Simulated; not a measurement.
ZnSe: geometry relaxation (part 1 of 3)

System: ZnSe (disordered cell, 16 atoms in the cell).
Method: DFT r2SCAN, scalar-relativistic, plane waves, PAW.

The run did not end well. It belongs to a series of runs on one base structure; here: atoms packed at random at 1.00 times the crystal's volume. Figures and captions count atoms from 1; the log counts them from 0 in places.

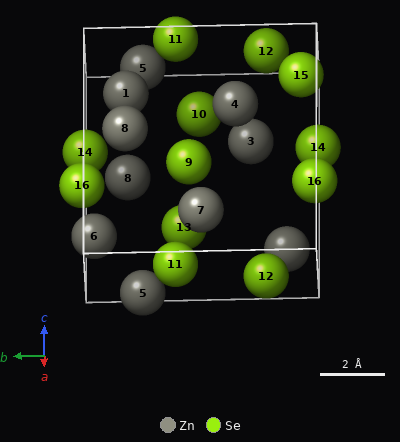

Fig. 1: The input geometry (spheres-only view of the cell of the calculation, seen at an oblique angle; atoms are numbered from 1 in the order of the input).

Input file
```yaml
crystal:
  lattice:
    - [6.84015, 0.027652, 0.135929]
    - [0.027652, 7.288938, -0.061109]
    - [0.135929, -0.061109, 7.299667]
  atoms:
    - { symbol: Zn, position: [0.4357994848, 0.8231649827, 0.8021091929] }
    - { symbol: Zn, position: [0.9354908035, 0.13713571, 0.2048867039] }
    - { symbol: Zn, position: [0.7793207943, 0.2905210904, 0.6521468322] }
    - { symbol: Zn, position: [0.4079949483, 0.352810611, 0.7404254963] }
    - { symbol: Zn, position: [0.7993192018, 0.7547258193, 0.9946275062] }
    - { symbol: Zn, position: [0.557737295, 0.960745878, 0.1974505061] }
    - { symbol: Zn, position: [0.1258379695, 0.4972552723, 0.2112642944] }
    - { symbol: Zn, position: [0.0162165182, 0.8219355825, 0.5549217745] }
    - { symbol: Se, position: [0.3346394155, 0.5516658671, 0.4703928886] }
    - { symbol: Se, position: [0.945331862, 0.5140576368, 0.8137463112] }
    - { symbol: Se, position: [0.3744231455, 0.6094185999, 0.0249292371] }
    - { symbol: Se, position: [0.6619996724, 0.2230038047, 0.0277541354] }
    - { symbol: Se, position: [0.8059375376, 0.5770300126, 0.2831132048] }
    - { symbol: Se, position: [0.6130231617, 0.9997972369, 0.5831961985] }
    - { symbol: Se, position: [0.1423816937, 0.0676865672, 0.805014994] }
    - { symbol: Se, position: [0.2105475761, 0.0095231715, 0.3482395273] }
  symmetry: { detect: false }
basis:
  ecutwfc: 500
kpoints:
  mp_grid: { grid: [2, 2, 2], shift: [0.5, 0.5, 0.5] }
hamiltonian:
  xc: r2scan
scf:
  occupations: { method: gaussian, width: 0.1 }
  lower_state_search: "off"
output:
  forces: true
  stress: true
  eigenvalues: true
relax:
  adjacent_minimum: "off"
  f_tol: 0.04
  max_steps: 70
  cell: { stress_tol: 0.3 }
```

Run as:
```bash
dft run input.yaml --threads 2 --pin off --max-ram 4096MiB --backend cpu --events-out ev --progress --plain --runs-dir out
```

Output
```
Engine: dft, x86_64-unknown-linux-gnu
Pseudopotentials: kind: paw
Pseudopotential: Zn, paw, valence charge 12, recommended cutoff 500 eV (meta_gga), Zn.paw
Pseudopotential: Se, paw, valence charge 16, recommended cutoff 500 eV (meta_gga), Se.paw
Functional definition: r2SCAN
  parameter k0 = 0.174
  parameter k1 = 0.065
  parameter a1 = 4.9479
  exchange = r2scan_x(k0 = k0, k1 = k1, a1 = a1)
  correlation = r2scan_c
Crystal: 16 atoms, lattice volume = 363.776 Å³
Basis set: ecut = 500 eV, 9259 PW (Γ), exchange–correlation on 200×216×216 points (64 copies of the dense FFT grid, shifted against one another)
Bands: 135, of which v1, the nominal top of the filled ones, is band 112 counted from 1 (111 counted from 0)
Symmetry: 1 space group operations
k-points: 4 of 8 (time reversal used)
Non-local potential: Zn, projectors of the file, l = 0: 2, l = 1: 2, l = 2: 3, l = 3: 1
Non-local potential: Se, projectors of the file, l = 0: 2, l = 1: 2, l = 2: 3, l = 3: 1
PAW form: soft (Blöchl's): semilocal exchange-correlation on the pseudo side does not see the compensation charge
PAW frozen core: Zn, regenerated for the run's functional (the file was generated under x = pbe(κ = 0.804, μ = 0.2195149727645171), c = pbe(β = 0.06672455060314922))
PAW frozen core: Se, regenerated for the run's functional (the file was generated under x = pbe(κ = 0.804, μ = 0.2195149727645171), c = pbe(β = 0.06672455060314922))
PAW one-centre angular grid: Zn, 590 points (default); XC on 261 of its mesh's 2673 points in the sphere
PAW one-centre angular grid: Se, 590 points (default); XC on 160 Gauss nodes
Initial density: superposition of atomic densities (neutral atoms: chi_scale 0, normalization atom), corrected by the library's trained network
Initial wavefunctions: pseudopotential atomic-orbital guess
Functional: x = r2scan, c = r2scan; τ floored in thin density (d = 2e-4 eV/Å³)
SCF iter   1: F=-70431.983124 eV  HF=-70432.564535 eV  |F-HF|=5.81e-1  |Δ(HF+E_count)|=         —  Δρ=1.57e-2  dr2=8.14e-1  dr2_τ=3.59e-2  ethr=1.77e-3  ⟨swp⟩=5.0  Hψ=2010  notcnv=0  defer=31
preconditioner: auto → Resta (q_TF=auto, 2.516 Å⁻¹)  ε∞=5.4  [insulator: Δε(μ)=0.523 eV  Ē_g=11.113 eV  σ=0.100 eV  W_gap=1.00  n_scr=88 (ndim 8)  ℏωp=23.4 eV  f_vac=0.044  D(μ)=0.01/eV (n_scr^D=0)  ε∞_Penn≈5.4]
SCF iter   2: F=-70432.375280 eV  HF=-70432.440108 eV  |F-HF|=6.48e-2  |Δ(HF+E_count)|=   1.24e-1  Δρ=4.00e-3  dr2=1.05e-1  dr2_τ=3.05e-3  ethr=3.63e-4  ⟨swp⟩=2.0  Hψ=926  notcnv=0  defer=62
SCF iter   3: F=-70432.413088 eV  HF=-70432.432250 eV  |F-HF|=1.92e-2  |Δ(HF+E_count)|=   7.86e-3  Δρ=3.78e-3  dr2=3.96e-2  dr2_τ=2.83e-4  ethr=4.70e-5  ⟨swp⟩=2.0  Hψ=779  notcnv=0  defer=62
SCF iter   4: F=-70432.426071 eV  HF=-70432.425957 eV  |F-HF|=1.13e-4  |Δ(HF+E_count)|=   6.29e-3  Δρ=8.04e-4  dr2=2.88e-3  dr2_τ=7.55e-5  ethr=1.77e-5  ⟨swp⟩=2.0  Hψ=800  notcnv=0  defer=62
SCF iter   5: F=-70432.426767 eV  HF=-70432.426643 eV  |F-HF|=1.23e-4  |Δ(HF+E_count)|=   6.86e-4  Δρ=3.77e-4  dr2=5.18e-4  dr2_τ=1.01e-5  ethr=1.29e-6  ⟨swp⟩=2.0  Hψ=782  notcnv=0  defer=62
SCF iter   6: F=-70432.426804 eV  HF=-70432.426896 eV  |F-HF|=9.12e-5  |Δ(HF+E_count)|=   2.52e-4  Δρ=1.82e-4  dr2=1.10e-4  dr2_τ=1.25e-6  ethr=2.31e-7  ⟨swp⟩=2.0  Hψ=822  notcnv=0  defer=62
SCF iter   7: F=-70432.426864 eV  HF=-70432.426890 eV  |F-HF|=2.63e-5  |Δ(HF+E_count)|=   5.59e-6  Δρ=8.58e-5  dr2=2.32e-5  dr2_τ=3.61e-7  ethr=4.89e-8  ⟨swp⟩=2.0  Hψ=754  notcnv=0  defer=62
SCF iter   8: F=-70432.426900 eV  HF=-70432.426898 eV  |F-HF|=2.01e-6  |Δ(HF+E_count)|=   8.11e-6  Δρ=2.63e-5  dr2=2.73e-6  dr2_τ=3.91e-8  ethr=1.04e-8  ⟨swp⟩=2.0  Hψ=775  notcnv=0  defer=62
SCF iter   9: F=-70432.426900 eV  HF=-70432.426901 eV  |F-HF|=7.70e-7  |Δ(HF+E_count)|=   2.88e-6  Δρ=1.27e-5  dr2=8.27e-7  dr2_τ=1.68e-8  ethr=1.22e-9  ⟨swp⟩=2.0  Hψ=910  notcnv=0  defer=62
SCF iter  10: F=-70432.426901 eV  HF=-70432.426901 eV  |F-HF|=3.27e-7  |Δ(HF+E_count)|=   2.65e-8  Δρ=8.24e-6  dr2=2.30e-7  dr2_τ=7.94e-9  ethr=3.69e-10  ⟨swp⟩=2.0  Hψ=926  notcnv=0  defer=62
SCF iter  11: F=-70432.426901 eV  HF=-70432.426901 eV  |F-HF|=1.79e-9  |Δ(HF+E_count)|=   8.44e-8  Δρ=2.07e-6  dr2=2.36e-8  dr2_τ=4.70e-10  ethr=4.46e-11  ⟨swp⟩=10.0  Hψ=2755  notcnv=0
SCF 1 converged in 11 iterations: F = -70432.426901 eV  dr2 = 2.36e-8
  greatest PAW one-centre occupation: 1.000 electrons in one spin orbital (limit 2), on the Se atom at site 12 (counted from 0), in its partial waves of l = 2
relax step   1: F+E_penalty+E_count = -70432.42690081 eV  Δ(F+E_penalty+E_count) = +0.000e0 eV  max|allowed force component| = 1.549e0 eV/Å  Δτ_max = 0.0000 Å  P = -1.241 GPa  Ω = 363.776 Å³  (11 SCF iters, dr2 threshold 1.00e-7 eV, accepted)
Crystal: 16 atoms, lattice volume = 356.829 Å³
Basis set: ecut = 500 eV, 9061 PW (Γ), exchange–correlation on 200×216×216 points (64 copies of the dense FFT grid, shifted against one another)
Initial density: handed on by an earlier stage of this run
Initial wavefunctions: those handed on with the density
iter 1 solved again at ethr=3.28e-4 eV; its pass at ethr=3.10e-3 eV (dr2=7.36e-1 eV) is discarded
SCF iter   1: F=-70434.358520 eV  HF=-70434.095068 eV  |F-HF|=2.63e-1  |Δ(HF+E_count)|=         —  Δρ=1.73e-2  dr2=7.47e-1  dr2_τ=1.02e0  ethr=3.28e-4  ⟨swp⟩=2.8  Hψ=2673  notcnv=0
preconditioner: auto → Resta (q_TF=auto, 2.525 Å⁻¹)  ε∞=5.5  [insulator: Δε(μ)=0.865 eV  Ē_g=11.155 eV  σ=0.100 eV  W_gap=1.00  n_scr=86 (ndim 8)  ℏωp=23.6 eV  f_vac=0.042  D(μ)=0.00/eV (n_scr^D=0)  ε∞_Penn≈5.5]
SCF iter   2: F=-70434.748456 eV  HF=-70434.782130 eV  |F-HF|=3.37e-2  |Δ(HF+E_count)|=   6.87e-1  Δρ=8.04e-3  dr2=1.22e-1  dr2_τ=3.14e-3  ethr=3.28e-4  ⟨swp⟩=4.0  Hψ=1033  notcnv=0
SCF iter   3: F=-70434.776469 eV  HF=-70434.786174 eV  |F-HF|=9.71e-3  |Δ(HF+E_count)|=   4.04e-3  Δρ=2.80e-3  dr2=1.66e-2  dr2_τ=3.87e-4  ethr=5.45e-5  ⟨swp⟩=2.0  Hψ=1099  notcnv=0  defer=65
SCF iter   4: F=-70434.786783 eV  HF=-70434.787389 eV  |F-HF|=6.06e-4  |Δ(HF+E_count)|=   1.22e-3  Δρ=1.11e-3  dr2=3.57e-3  dr2_τ=4.72e-5  ethr=7.41e-6  ⟨swp⟩=2.0  Hψ=875  notcnv=0  defer=65
SCF iter   5: F=-70434.788501 eV  HF=-70434.788391 eV  |F-HF|=1.11e-4  |Δ(HF+E_count)|=   1.00e-3  Δρ=4.28e-4  dr2=7.93e-4  dr2_τ=1.48e-5  ethr=1.59e-6  ⟨swp⟩=2.0  Hψ=747  notcnv=0  defer=65
SCF iter   6: F=-70434.788665 eV  HF=-70434.788681 eV  |F-HF|=1.53e-5  |Δ(HF+E_count)|=   2.90e-4  Δρ=1.41e-4  dr2=9.47e-5  dr2_τ=1.59e-6  ethr=3.54e-7  ⟨swp⟩=2.0  Hψ=862  notcnv=0  defer=65
SCF iter   7: F=-70434.788694 eV  HF=-70434.788693 eV  |F-HF|=9.56e-7  |Δ(HF+E_count)|=   1.23e-5  Δρ=6.50e-5  dr2=1.99e-5  dr2_τ=2.65e-7  ethr=4.23e-8  ⟨swp⟩=2.0  Hψ=923  notcnv=0  defer=65
SCF iter   8: F=-70434.788696 eV  HF=-70434.788704 eV  |F-HF|=7.56e-6  |Δ(HF+E_count)|=   1.07e-5  Δρ=4.41e-5  dr2=4.60e-6  dr2_τ=6.26e-8  ethr=8.88e-9  ⟨swp⟩=2.0  Hψ=763  notcnv=0  defer=65
SCF iter   9: F=-70434.788702 eV  HF=-70434.788702 eV  |F-HF|=1.54e-7  |Δ(HF+E_count)|=   1.94e-6  Δρ=1.25e-5  dr2=5.35e-7  dr2_τ=7.95e-9  ethr=7.14e-10  ⟨swp⟩=11.5  Hψ=3310  notcnv=0
SCF 2 converged in 9 iterations: F = -70434.788702 eV  dr2 = 5.35e-7
relax step   2: F+E_penalty+E_count = -70434.78870170 eV  Δ(F+E_penalty+E_count) = -2.362e0 eV  max|allowed force component| = 1.222e0 eV/Å  Δτ_max = 0.1949 Å  P = -1.081 GPa  Ω = 356.829 Å³  energy of the carried Pulay correction = +1.049e-3 eV  (9 SCF iters, dr2 threshold 1.60e-6 eV, accepted)
[... from here on the SCF iterations and repeated set-up lines of each step are left out, up to the last step ...]
SCF 3 converged in 9 iterations: F = -70436.777777 eV  dr2 = 6.81e-7
relax step   3: F+E_penalty+E_count = -70436.77777683 eV  Δ(F+E_penalty+E_count) = -1.989e0 eV  max|allowed force component| = 9.895e-1 eV/Å  Δτ_max = 0.1949 Å  P = +0.084 GPa  Ω = 350.478 Å³  energy of the carried Pulay correction = +2.026e-3 eV  (9 SCF iters, dr2 threshold 1.60e-6 eV, accepted)
SCF 4 converged in 9 iterations: F = -70437.960200 eV  dr2 = 4.15e-7
relax step   4: F+E_penalty+E_count = -70437.96019988 eV  Δ(F+E_penalty+E_count) = -1.182e0 eV  max|allowed force component| = 1.088e0 eV/Å  Δτ_max = 0.1968 Å  P = +0.542 GPa  Ω = 350.410 Å³  energy of the carried Pulay correction = +2.037e-3 eV  (9 SCF iters, dr2 threshold 1.60e-6 eV, accepted)
SCF 5 converged in 8 iterations: F = -70438.736964 eV  dr2 = 5.30e-7
relax step   5: F+E_penalty+E_count = -70438.73696406 eV  Δ(F+E_penalty+E_count) = -7.768e-1 eV  max|allowed force component| = 1.031e0 eV/Å  Δτ_max = 0.1951 Å  P = +0.334 GPa  Ω = 353.028 Å³  energy of the carried Pulay correction = +1.632e-3 eV  (8 SCF iters, dr2 threshold 1.60e-6 eV, accepted)
SCF 6 converged in 9 iterations: F = -70439.523951 eV  dr2 = 7.44e-7
relax step   6: F+E_penalty+E_count = -70439.52395061 eV  Δ(F+E_penalty+E_count) = -7.870e-1 eV  max|allowed force component| = 8.177e-1 eV/Å  Δτ_max = 0.2000 Å  P = +0.415 GPa  Ω = 354.958 Å³  energy of the carried Pulay correction = +1.335e-3 eV  (9 SCF iters, dr2 threshold 1.60e-6 eV, accepted)
SCF 7 converged in 9 iterations: F = -70440.130049 eV  dr2 = 4.39e-7
relax step   7: F+E_penalty+E_count = -70440.13004879 eV  Δ(F+E_penalty+E_count) = -6.061e-1 eV  max|allowed force component| = 4.440e-1 eV/Å  Δτ_max = 0.1940 Å  P = +0.031 GPa  Ω = 359.405 Å³  energy of the carried Pulay correction = +6.579e-4 eV  (9 SCF iters, dr2 threshold 1.60e-6 eV, accepted)
SCF 8 converged in 9 iterations: F = -70440.522122 eV  dr2 = 4.67e-7
relax step   8: F+E_penalty+E_count = -70440.52212215 eV  Δ(F+E_penalty+E_count) = -3.921e-1 eV  max|allowed force component| = 4.693e-1 eV/Å  Δτ_max = 0.1970 Å  P = -0.140 GPa  Ω = 361.819 Å³  energy of the carried Pulay correction = +2.936e-4 eV  (9 SCF iters, dr2 threshold 1.60e-6 eV, accepted)
SCF 9 converged in 9 iterations: F = -70440.790559 eV  dr2 = 2.86e-7
relax step   9: F+E_penalty+E_count = -70440.79055913 eV  Δ(F+E_penalty+E_count) = -2.684e-1 eV  max|allowed force component| = 4.356e-1 eV/Å  Δτ_max = 0.1957 Å  P = -0.020 GPa  Ω = 361.732 Å³  energy of the carried Pulay correction = +3.066e-4 eV  (9 SCF iters, dr2 threshold 1.60e-6 eV, accepted)
SCF 10 converged in 9 iterations: F = -70441.031825 eV  dr2 = 3.17e-7
relax step  10: F+E_penalty+E_count = -70441.03182487 eV  Δ(F+E_penalty+E_count) = -2.413e-1 eV  max|allowed force component| = 3.094e-1 eV/Å  Δτ_max = 0.2000 Å  P = +0.048 GPa  Ω = 362.292 Å³  energy of the carried Pulay correction = +2.224e-4 eV  (9 SCF iters, dr2 threshold 1.60e-6 eV, accepted)
SCF 11 converged in 9 iterations: F = -70441.270771 eV  dr2 = 4.73e-7
relax step  11: F+E_penalty+E_count = -70441.27077138 eV  Δ(F+E_penalty+E_count) = -2.389e-1 eV  max|allowed force component| = 2.624e-1 eV/Å  Δτ_max = 0.2000 Å  P = -0.030 GPa  Ω = 361.967 Å³  energy of the carried Pulay correction = +2.713e-4 eV  (9 SCF iters, dr2 threshold 1.60e-6 eV, accepted)
SCF 12 converged in 9 iterations: F = -70441.447548 eV  dr2 = 2.38e-7
relax step  12: F+E_penalty+E_count = -70441.44754778 eV  Δ(F+E_penalty+E_count) = -1.768e-1 eV  max|allowed force component| = 2.035e-1 eV/Å  Δτ_max = 0.1953 Å  P = -0.020 GPa  Ω = 361.666 Å³  energy of the carried Pulay correction = +3.166e-4 eV  (9 SCF iters, dr2 threshold 1.60e-6 eV, accepted)
SCF 13 converged in 9 iterations: F = -70441.621176 eV  dr2 = 3.54e-7
relax step  13: F+E_penalty+E_count = -70441.62117561 eV  Δ(F+E_penalty+E_count) = -1.736e-1 eV  max|allowed force component| = 3.025e-1 eV/Å  Δτ_max = 0.2000 Å  P = +0.030 GPa  Ω = 361.487 Å³  energy of the carried Pulay correction = +3.435e-4 eV  (9 SCF iters, dr2 threshold 1.60e-6 eV, accepted)
SCF 14 converged in 8 iterations: F = -70441.794851 eV  dr2 = 1.22e-6
relax step  14: F+E_penalty+E_count = -70441.79485128 eV  Δ(F+E_penalty+E_count) = -1.737e-1 eV  max|allowed force component| = 2.757e-1 eV/Å  Δτ_max = 0.1947 Å  P = +0.048 GPa  Ω = 361.505 Å³  energy of the carried Pulay correction = +3.408e-4 eV  (8 SCF iters, dr2 threshold 1.60e-6 eV, accepted)
SCF 15 converged in 9 iterations: F = -70442.024171 eV  dr2 = 5.33e-7
relax step  15: F+E_penalty+E_count = -70442.02417062 eV  Δ(F+E_penalty+E_count) = -2.293e-1 eV  max|allowed force component| = 2.700e-1 eV/Å  Δτ_max = 0.2000 Å  P = +0.177 GPa  Ω = 362.163 Å³  energy of the carried Pulay correction = +2.419e-4 eV  (9 SCF iters, dr2 threshold 1.60e-6 eV, accepted)
SCF 16 converged in 9 iterations: F = -70442.301928 eV  dr2 = 6.11e-7
relax step  16: F+E_penalty+E_count = -70442.30192773 eV  Δ(F+E_penalty+E_count) = -2.778e-1 eV  max|allowed force component| = 3.491e-1 eV/Å  Δτ_max = 0.2000 Å  P = +0.281 GPa  Ω = 363.624 Å³  energy of the carried Pulay correction = +2.284e-5 eV  (9 SCF iters, dr2 threshold 1.60e-6 eV, accepted)
SCF 17 converged in 9 iterations: F = -70442.562604 eV  dr2 = 3.92e-7
relax step  17: F+E_penalty+E_count = -70442.56260390 eV  Δ(F+E_penalty+E_count) = -2.607e-1 eV  max|allowed force component| = 3.584e-1 eV/Å  Δτ_max = 0.1945 Å  P = +0.211 GPa  Ω = 365.140 Å³  energy of the carried Pulay correction = -2.037e-4 eV  (9 SCF iters, dr2 threshold 1.60e-6 eV, accepted)
SCF 18 converged in 9 iterations: F = -70442.834217 eV  dr2 = 3.88e-7
relax step  18: F+E_penalty+E_count = -70442.83421659 eV  Δ(F+E_penalty+E_count) = -2.716e-1 eV  max|allowed force component| = 4.281e-1 eV/Å  Δτ_max = 0.2000 Å  P = +0.132 GPa  Ω = 366.389 Å³  energy of the carried Pulay correction = -3.893e-4 eV  (9 SCF iters, dr2 threshold 1.60e-6 eV, accepted)
SCF 19 converged in 9 iterations: F = -70443.126552 eV  dr2 = 3.29e-7
```

The r2SCAN cell relaxation behind this (16 atoms in its input) was stopped at its time limit after 9.9 min of wall time on 2 threads of Intel Xeon 6975P-C (Granite Rapids), with a peak memory of 1.4 GiB. The host was shared, and the program was a development build.
